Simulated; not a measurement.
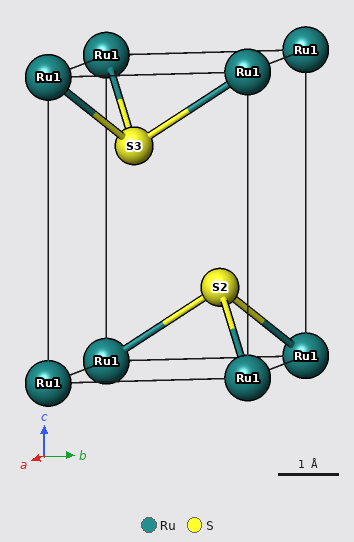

*The structure as given in the input (ball-and-stick view of the cell of the calculation, seen slightly off an axis; atoms are numbered from 1 in the order of the input). An atom can appear more than once, as a periodic image.*

RuS₂: single-point calculation

- system: RuS₂ (P-3m1, 3 atoms in the cell)
- method: DFT r2SCAN, scalar-relativistic, plane waves, PAW, spin-polarised

The structure was built on a prototype by a generator; it need not be a known phase. Figures and captions count atoms from 1; the log counts them from 0 in places.

What the program printed:
```
Engine: dft, aarch64-unknown-linux-gnu
Pseudopotentials: kind: paw
Pseudopotential: Ru, paw, valence charge 16, recommended cutoff 500 eV (meta_gga), Ru.paw
Pseudopotential: S, paw, valence charge 6, recommended cutoff 500 eV (meta_gga), S.paw
Functional definition: r2SCAN
  parameter k0 = 0.174
  parameter k1 = 0.065
  parameter a1 = 4.9479
  exchange = r2scan_x(k0 = k0, k1 = k1, a1 = a1)
  correlation = r2scan_c
Crystal: 3 atoms, lattice volume = 52.761 Å³
Basis set: ecut = 500 eV, 1375 PW (Γ), exchange–correlation on 108×108×160 points (64 copies of the dense FFT grid, shifted against one another)
Bands: 19, of which v1, the nominal top of the filled ones, is band 14 counted from 1 (13 counted from 0)
Symmetry: 12 space group operations
Space group: P-3m1 (ITA 164), of the structure as read, at distance tolerance 3.8e-5 Å
Magnetic group: BNS 164.85 (UNI 1315), of the structure as read, at distance tolerance 3.8e-5 Å
k-points: 131 of 1152
Non-local potential: Ru, projectors of the file, l = 0: 3, l = 1: 2, l = 2: 2, l = 3: 1
Non-local potential: S, projectors of the file, l = 0: 2, l = 1: 2, l = 2: 2
PAW form: soft (Blöchl's): semilocal exchange-correlation on the pseudo side does not see the compensation charge
PAW frozen core: Ru, regenerated for the run's functional (the file was generated under x = pbe(κ = 0.804, μ = 0.2195149727645171), c = pbe(β = 0.06672455060314922))
PAW frozen core: S, regenerated for the run's functional (the file was generated under x = pbe(κ = 0.804, μ = 0.2195149727645171), c = pbe(β = 0.06672455060314922))
PAW one-centre angular grid: Ru, 590 points (default); XC on 160 Gauss nodes
PAW one-centre angular grid: S, 302 points (default); XC on 160 Gauss nodes
Initial density: superposition of atomic densities (chi_scale 0.1, normalization cell)
Starting moments: Σ|m| = 2 μB on 1 of 3 sites
Initial wavefunctions: pseudopotential atomic-orbital guess
Functional: x = r2scan, c = r2scan; τ floored in thin density (d = 2e-4 eV/Å³)
SCF iter   1: F=—  HF=-7703.799483 eV  |F-HF|=—  |Δ(HF+E_count)|=         —  Δρ=4.91e-2 (↑4.91e-2 ↓3.77e-2)  dr2=4.48e0  dr2_τ=6.23e-2  dr2_m=9.76e-2  M=1.787 μB ∫|m|=1.818 μB  β_m=1.00  ethr=3.10e-3  ⟨swp⟩=5.8  Hψ=24869  notcnv=0
Mixer restart at iter 1: flushing history
preconditioner: auto → Kerker (q_TF=auto, 2.455 Å⁻¹)  [metal: Δε(μ)=0.029 eV  Ē_g=10.028 eV  σ=0.050 eV  W_gap=0.32  n_scr=22 (ndim 8)  ℏωp=22.9 eV  f_vac=0.000  D(μ)=0.84/eV (n_scr^D=2)]
spin=Collinear: Kerker preconditioning applied to the charge; magnetization (m = ρ↑ − ρ↓) channel mixes plain (no charge-response kernel on spin).
SCF iter   2: F=—  HF=-7703.324620 eV  |F-HF|=—  |Δ(HF+E_count)|=   4.75e-1  Δρ=2.74e-2 (↑2.74e-2 ↓2.42e-2)  dr2=1.53e0  dr2_τ=9.09e-3  dr2_m=7.47e-3  M=1.794 μB ∫|m|=1.839 μB  β_m=1.00  ethr=3.10e-3  ⟨swp⟩=3.0  Hψ=11851  notcnv=0  defer=177  κ⁻¹=1.0e0(r=1)
SCF iter   3: F=—  HF=-7703.016759 eV  |F-HF|=—  |Δ(HF+E_count)|=   3.08e-1  Δρ=1.10e-2 (↑8.85e-3 ↓1.10e-2)  dr2=6.58e-2  dr2_τ=3.20e-3  dr2_m=7.61e-3  M=1.725 μB ∫|m|=1.778 μB  β_m=1.00  ethr=3.10e-3  ⟨swp⟩=2.8  Hψ=9589  notcnv=0  defer=177  κ⁻¹=3.9e-2(r=2)
SCF iter   4: F=—  HF=-7703.135863 eV  |F-HF|=—  |Δ(HF+E_count)|=         —  Δρ=1.33e-2 (↑8.94e-3 ↓1.33e-2)  dr2=7.55e-2  dr2_τ=5.03e-3  dr2_m=3.27e-2  M=1.481 μB ∫|m|=1.521 μB  β_m=1.00  ethr=2.35e-4  ⟨swp⟩=2.4  Hψ=9842  notcnv=0  defer=187
Mixer restart at iter 4: flushing history
SCF iter   5: F=—  HF=-7703.162904 eV  |F-HF|=—  |Δ(HF+E_count)|=   2.70e-2  Δρ=9.20e-3 (↑5.68e-3 ↓9.20e-3)  dr2=7.01e-2  dr2_τ=1.37e-3  dr2_m=7.84e-3  M=1.369 μB ∫|m|=1.402 μB  β_m=1.00  ethr=2.35e-4  ⟨swp⟩=2.2  Hψ=6506  notcnv=0  defer=187  κ⁻¹=1.0e0(r=1)
SCF iter   6: F=—  HF=-7703.174659 eV  |F-HF|=—  |Δ(HF+E_count)|=   1.18e-2  Δρ=5.23e-3 (↑3.41e-3 ↓5.23e-3)  dr2=4.75e-2  dr2_τ=1.90e-4  dr2_m=8.96e-4  M=1.228 μB ∫|m|=1.256 μB  β_m=1.00  ethr=2.35e-4  ⟨swp⟩=2.5  Hψ=7829  notcnv=0  defer=187  κ⁻¹=9.1e-2(r=2)
SCF iter   7: F=—  HF=-7703.164032 eV  |F-HF|=—  |Δ(HF+E_count)|=   1.06e-2  Δρ=3.60e-3 (↑2.89e-3 ↓3.60e-3)  dr2=6.96e-3  dr2_τ=4.98e-4  dr2_m=3.53e-3  M=1.108 μB ∫|m|=1.130 μB  β_m=1.00  ethr=1.70e-4  ⟨swp⟩=2.6  Hψ=10538  notcnv=0  defer=197  κ⁻¹=8.5e-3(r=3)
SCF iter   8: F=—  HF=-7703.171532 eV  |F-HF|=—  |Δ(HF+E_count)|=   7.50e-3  Δρ=1.24e-3 (↑1.10e-3 ↓1.24e-3)  dr2=2.78e-3  dr2_τ=2.95e-5  dr2_m=2.92e-4  M=1.256 μB ∫|m|=1.283 μB  β_m=1.00  ethr=2.48e-5  ⟨swp⟩=2.1  Hψ=10220  notcnv=0  defer=202  κ⁻¹=2.8e-3(r=4)
SCF iter   9: F=—  HF=-7703.171250 eV  |F-HF|=—  |Δ(HF+E_count)|=   2.82e-4  Δρ=1.02e-3 (↑7.34e-4 ↓1.02e-3)  dr2=1.32e-3  dr2_τ=1.73e-5  dr2_m=2.94e-5  M=1.306 μB ∫|m|=1.334 μB  β_m=1.00  ethr=9.93e-6  ⟨swp⟩=2.1  Hψ=8839  notcnv=0  defer=186  κ⁻¹=1.6e-3(r=5)
SCF iter  10: F=—  HF=-7703.171707 eV  |F-HF|=—  |Δ(HF+E_count)|=   4.57e-4  Δρ=6.36e-4 (↑6.36e-4 ↓5.02e-4)  dr2=3.10e-4  dr2_τ=4.76e-6  dr2_m=6.66e-5  M=1.311 μB ∫|m|=1.339 μB  β_m=1.00  ethr=4.73e-6  ⟨swp⟩=2.0  Hψ=8596  notcnv=0  defer=183  κ⁻¹=9.5e-4(r=6)
SCF iter  11: F=—  HF=-7703.172022 eV  |F-HF|=—  |Δ(HF+E_count)|=   3.15e-4  Δρ=2.48e-4 (↑2.41e-4 ↓2.48e-4)  dr2=5.58e-5  dr2_τ=1.20e-6  dr2_m=1.55e-5  M=1.295 μB ∫|m|=1.322 μB  β_m=1.00  ethr=1.11e-6  ⟨swp⟩=2.0  Hψ=8780  notcnv=0  defer=177  κ⁻¹=2.6e-4(r=7)
SCF iter  12: F=—  HF=-7703.172041 eV  |F-HF|=—  |Δ(HF+E_count)|=   1.89e-5  Δρ=1.35e-4 (↑1.10e-4 ↓1.35e-4)  dr2=1.69e-5  dr2_τ=2.44e-7  dr2_m=6.23e-7  M=1.289 μB ∫|m|=1.316 μB  β_m=1.00  ethr=1.99e-7  ⟨swp⟩=2.0  Hψ=8698  notcnv=0  defer=177  κ⁻¹=4.9e-5(r=8)
SCF iter  13: F=—  HF=-7703.172022 eV  |F-HF|=—  |Δ(HF+E_count)|=   1.90e-5  Δρ=8.95e-5 (↑8.95e-5 ↓6.05e-5)  dr2=4.86e-6  dr2_τ=1.51e-7  dr2_m=9.72e-7  M=1.291 μB ∫|m|=1.319 μB  β_m=1.00  ethr=6.04e-8  ⟨swp⟩=2.0  Hψ=7754  notcnv=0  defer=177  κ⁻¹=1.3e-5(r=8)
SCF iter  14: F=—  HF=-7703.172030 eV  |F-HF|=—  |Δ(HF+E_count)|=   8.19e-6  Δρ=3.08e-5 (↑3.08e-5 ↓2.78e-5)  dr2=1.16e-6  dr2_τ=2.39e-8  dr2_m=6.94e-8  M=1.296 μB ∫|m|=1.324 μB  β_m=1.00  ethr=1.74e-8  ⟨swp⟩=2.0  Hψ=8634  notcnv=0  defer=177  κ⁻¹=5.4e-6(r=8)
SCF iter  15: F=—  HF=-7703.172031 eV  |F-HF|=—  |Δ(HF+E_count)|=   4.85e-7  Δρ=1.82e-5 (↑1.60e-5 ↓1.82e-5)  dr2=4.26e-7  dr2_τ=4.40e-9  dr2_m=2.11e-8  M=1.296 μB ∫|m|=1.324 μB  β_m=1.00  ethr=4.14e-9  ⟨swp⟩=2.0  Hψ=7917  notcnv=0  defer=177  κ⁻¹=1.2e-5(r=8)
SCF iter  16: F=—  HF=-7703.172031 eV  |F-HF|=—  |Δ(HF+E_count)|=   1.15e-7  Δρ=1.23e-5 (↑1.09e-5 ↓1.23e-5)  dr2=1.27e-7  dr2_τ=2.75e-9  dr2_m=1.61e-8  M=1.295 μB ∫|m|=1.323 μB  β_m=1.00  ethr=1.52e-9  ⟨swp⟩=2.0  Hψ=8638  notcnv=0  defer=177  κ⁻¹=9.8e-6(r=8)
SCF iter  17: F=—  HF=-7703.172031 eV  |F-HF|=—  |Δ(HF+E_count)|=   2.06e-8  Δρ=9.96e-6 (↑9.20e-6 ↓9.96e-6)  dr2=5.71e-8  dr2_τ=3.81e-9  dr2_m=2.71e-8  M=1.295 μB ∫|m|=1.323 μB  β_m=1.00  ethr=4.55e-10  ⟨swp⟩=2.2  Hψ=8179  notcnv=0  defer=177  κ⁻¹=1.8e-5(r=8)
SCF iter  18: F=—  HF=-7703.172031 eV  |F-HF|=—  |Δ(HF+E_count)|=   3.49e-8  Δρ=5.42e-6 (↑4.93e-6 ↓5.42e-6)  dr2=2.24e-8  dr2_τ=1.01e-9  dr2_m=8.33e-9  M=1.295 μB ∫|m|=1.323 μB  β_m=1.00  ethr=2.04e-10  ⟨swp⟩=2.0  Hψ=7992  notcnv=0  defer=177  κ⁻¹=2.3e-5(r=8)
SCF iter  19: F=—  HF=-7703.172031 eV  |F-HF|=—  |Δ(HF+E_count)|=   2.93e-8  Δρ=2.99e-6 (↑1.98e-6 ↓2.99e-6)  dr2=5.38e-9  dr2_τ=2.31e-10  dr2_m=9.52e-10  M=1.295 μB ∫|m|=1.322 μB  β_m=1.00  ethr=8.01e-11  ⟨swp⟩=2.0  Hψ=8659  notcnv=0  defer=177  κ⁻¹=1.6e-5(r=8)
SCF iter  20: F=—  HF=-7703.172031 eV  |F-HF|=—  |Δ(HF+E_count)|=   4.37e-8  Δρ=8.18e-6 (↑2.43e-6 ↓8.18e-6)  dr2=5.01e-8  dr2_τ=1.80e-9  dr2_m=1.12e-8  M=1.295 μB ∫|m|=1.323 μB  β_m=1.00  ethr=1.92e-11  ⟨swp⟩=8.2  Hψ=30819  notcnv=0  κ⁻¹=3.1e-5(r=8)
SCF iter  21: F=—  HF=-7703.172031 eV  |F-HF|=—  |Δ(HF+E_count)|=   1.18e-8  Δρ=3.19e-6 (↑1.22e-6 ↓3.19e-6)  dr2=8.70e-9  dr2_τ=2.91e-10  dr2_m=1.70e-9  M=1.295 μB ∫|m|=1.323 μB  β_m=1.00  ethr=1.92e-11  ⟨swp⟩=7.0  Hψ=25396  notcnv=0  κ⁻¹=1.3e-5(r=8)
SCF iter  22: F=-7703.172031 eV  HF=-7703.172031 eV  |F-HF|=1.69e-10  |Δ(HF+E_count)|=  6.49e-10  Δρ=7.85e-7 (↑7.85e-7 ↓4.13e-7)  dr2=5.20e-10  dr2_τ=1.19e-11  dr2_m=8.36e-11  M=1.295 μB ∫|m|=1.323 μB  ethr=1.92e-11  ⟨swp⟩=6.7  Hψ=24600  notcnv=0
SCF 1 converged in 22 iterations: F = -7703.172031 eV  dr2 = 5.20e-10
  greatest PAW one-centre occupation: 0.998 electrons in one spin orbital (limit 2), on the Ru atom at site 0 (counted from 0), in its partial waves of l = 1
```

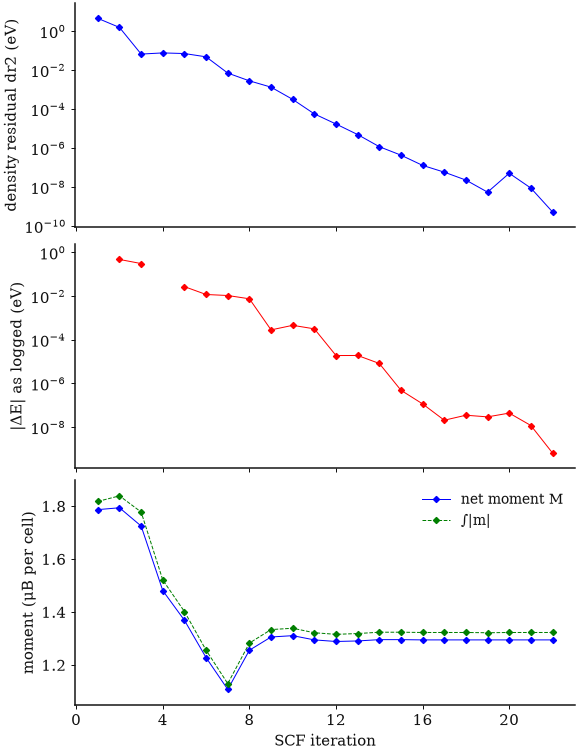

*Convergence of the self-consistent field: density residual dr2, size of the energy change and magnetic moment against the SCF iteration.*

The residual comes down, with one marked jump up, by a factor of about 9, at step 20. The net moment goes from 1.8 to 1.3 μB per cell.

```
this state was not tested for a lower state beside it, because the mixer in use, unlike msr1, does not test its closes by its own steps (another_mixer; see scf.mixing.algorithm and scf.lower_state_search)
SCF converged after 22 iterations
Magnetization: 1.2948 μB (14.6474 up, 13.3526 down)
Absolute magnetization: 1.3224 μB (∫|ρ↑−ρ↓|, with the PAW one-centre terms)
Spin contamination: 0.0155 ħ² per cell (⟨S²⟩ above its minimum at these occupations)
Per-site moments (μB) at R_I (Å): [(0.874201346847073, 0.980538800872388), (0.10430491080102675, 0.980538800872388), (0.10430491080102682, 0.980538800872388)]
Free energy (F): -7703.172031 eV
Harris-Foulkes:  -7703.172031 eV  (|F-HF|=1.69e-10)
Internal energy: -7703.169343 eV  (E = F + TS)
E sigma→0 (E₀):  -7703.170687 eV
Entropy (-TS):   -0.002687 eV (-0.896 meV/atom)
Fermi energy:    10.335408 eV
--- Per-component energies (eV) ---
  E_band       = -232.989027
  E_kinetic    = 725.608699
  E_local      = -2590.198642  (includes V_loc(G=0)·N_el)
  E_nonlocal   = 401.365615
  E_hartree    = 947.708617
  E_xc         = -366.115600
  E_vxc        = -453.263605  (∫ρ·V_xc dr)
  E_paw        = -4698.375633  (= ΣΔE_a)
  E_vpaw       = -239.210243  (= ΣTr[D̂ρ^β])
  E_aug_tail   = 0.000097  (compensation charges beyond the density's cutoff)
  E_vtau       = 27.290784  (kinetic-family band-sum trace: ∫τ·v_τ [+ j·A + Jᵃ·Aᵃ] dr)
  E_ewald      = -2122.632008
  E_core_change = -0.530489  (= ΣΔE_core)
  E_smearing   = -0.002687  (= −TS)
  E_closure    = 0.000000  (closes the sum)
  Σ components = -7703.172031   (vs F -7703.172031, Δ=0.00e0)
--- Forces (eV/Å), atoms counted from 1 ---
  atom   1  Ru     0.00000000     0.00000000     0.00000000
  atom   2  S      0.00000000     0.00000000     0.01463597
  atom   3  S      0.00000000     0.00000000    -0.01463597
  max |Σ_I F_I| component: 5.26e-31 eV/Å
--- Stress (GPa, compression-positive) ---
       -1.018399       0.000000       0.000000
        0.000000      -1.018399      -0.000000
        0.000000       0.000000       0.749908
  P = ⅓ Tr σ = -0.4290 GPa (-4.290 kbar)
--- Band table (eV; the first three rows and the last of 262) ---
  k-point 0 ↑: bands = ["-65.1708", "-34.4676", "-34.4676", "-34.3226", "-4.9886", "-2.4734", "3.5807", "4.9958", "4.9958", "7.8741", "7.8741", "9.3000", "9.7674", "9.7674", "10.5713", "13.1269", "13.1269", "16.2012", "18.1036"]
  k-point 1 ↑: bands = ["-65.1708", "-34.4676", "-34.4676", "-34.3226", "-4.9302", "-2.6045", "3.7832", "5.0030", "5.0030", "7.8691", "7.8691", "9.0971", "9.7134", "9.7134", "10.5401", "13.2257", "13.2257", "16.2962", "18.3461"]
  k-point 2 ↑: bands = ["-65.1708", "-34.4675", "-34.4675", "-34.3226", "-4.7637", "-2.9338", "4.3147", "5.0207", "5.0207", "7.8572", "7.8572", "8.5440", "9.5904", "9.5904", "10.4909", "13.4640", "13.4640", "16.5792", "18.8887"]
  k-point 130 ↓: bands = ["-64.2848", "-33.4935", "-33.4908", "-33.4908", "-2.7262", "-2.7262", "4.8425", "4.8425", "5.7481", "6.7917", "7.1408", "7.1408", "9.5850", "10.5211", "10.5211", "13.8256", "13.8256", "19.2158", "19.2158"]
--- Löwdin populations: 3 sites ---
  site symbol       q [e]    m [muB]
     0     Ru     15.5585     0.9695
     1      S      6.1342     0.1615
     2      S      6.1342     0.1615
  spilling = 0.006177 (of n_electrons = 28.000000)
```

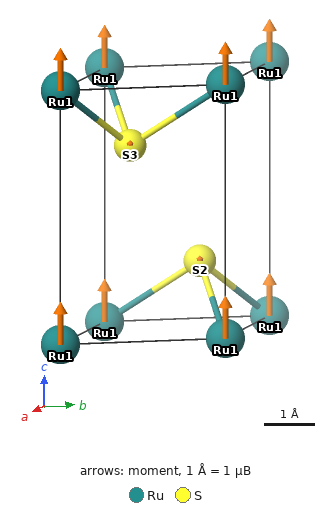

*Magnetic moments of the sites as orange arrows (ball-and-stick view of the cell of the calculation, seen slightly off an axis; atoms are numbered from 1 in the order of the input); small moments hardly show. The run is collinear, so the axis drawn is arbitrary.*

Site moments: Ru1 (0.87 μB); S2, S3 (0.10 μB). They are counted near the atoms and needn't add up to the moment of the cell.

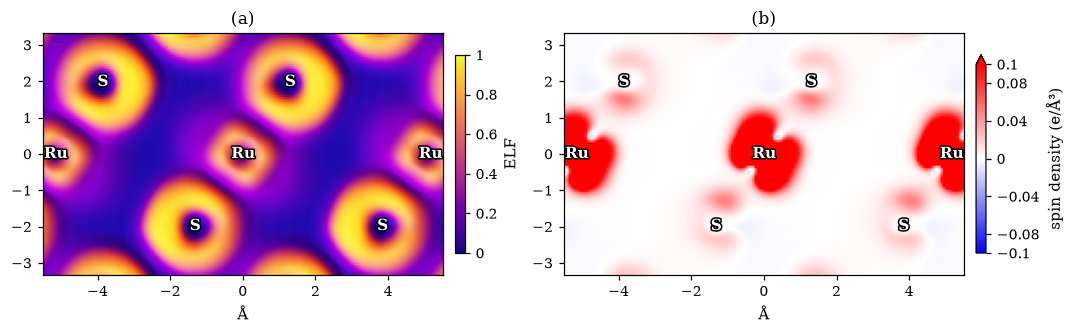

*(a) ELF; (b) spin density (up minus down) on the (110) plane of the conventional cell.*

The section cuts through Ru and S sites. Ru–S (2.38 Å): the ELF is about 0.40 at the midpoint. The strong features right at Ru lie inside the PAW spheres (semicore, d or f shells) and say nothing about bonding. The cell of the calculation (3 atoms) carries 1.3 μB net. In a PAW calculation such maps are meaningful between the atoms, not at the nuclei.

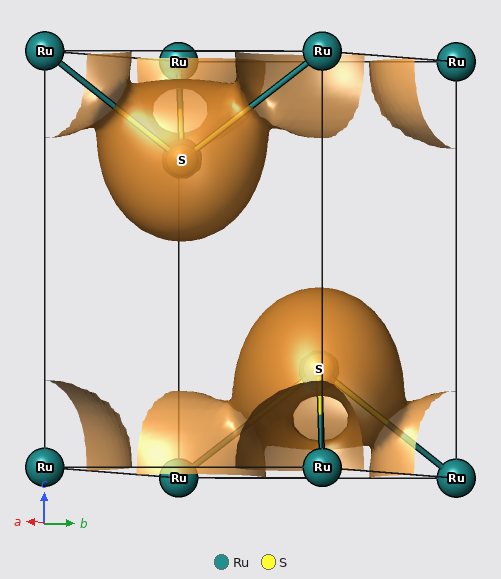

*Isosurface of the valence charge density (pseudo) at 0.5 e/Å³ (orange), seen at an oblique angle. Sticks mark near contacts. The outline is the cell set on symmetry axes.*

At this value the density is joined into sheets; it holds about 75 % of the electrons treated as valence (semicore included). On the grid the lowest density along these lines, outside the cores, is 0.6 e/Å³ (Ru–S, 2.38 Å).

The run was set up as follows.

Input:
```yaml
crystal:
  lattice:
    - [3.4363295606, 0.0, 0.0]
    - [-1.7181647803, 2.9759486953, 0.0]
    - [0.0, 0.0, 5.1593450393]
  atoms:
    - { symbol: Ru, position: [0.0, 0.0, 0.0], spin: 2.0 }
    - { symbol: S, position: [0.3333333333, 0.6666666667, 0.2537758778] }
    - { symbol: S, position: [0.6666666667, 0.3333333333, 0.7462241222] }
basis:
  ecutwfc: 500
  ecutrho_ratio: 4
kpoints:
  mp_grid: { grid: [12, 12, 8] }
hamiltonian:
  xc: r2scan
scf:
  occupations: { method: gaussian, width: 0.05 }
output:
  forces: true
  stress: true
  eigenvalues: true
  populations: true
  write_density: true
  write_potential: true
  elf: true
  volumetric_format: npy
magnetization:
  spin_polarized: true
```

Launch command:
```bash
dft run input.yaml --threads 2 --pin off --max-ram 2662MiB --backend cpu --events-out ev --progress --plain --runs-dir out
```

Results in brief:

- outcome: converged
- space group (tolerance 0.01 Å): P-3m1 (164)
- electrons treated: 28
- free energy: −7703.1720 eV
- Fermi energy: 10.335 eV
- gap on the k-point mesh: none (metallic)
- net moment of the cell: 1.29 μB
- integrated absolute moment: 1.32 μB
- pressure: −0.43 GPa
- largest force (length of the vector): 0.015 eV/Å
- hardware: 2 threads of Arm Neoverse V2, 24 GiB of memory available, shared host
- wall time: 37 s (CPU time 73 s)
- peak memory: 0.65 GiB

Remarks:

The program warns: the state was not tested for a lower one.
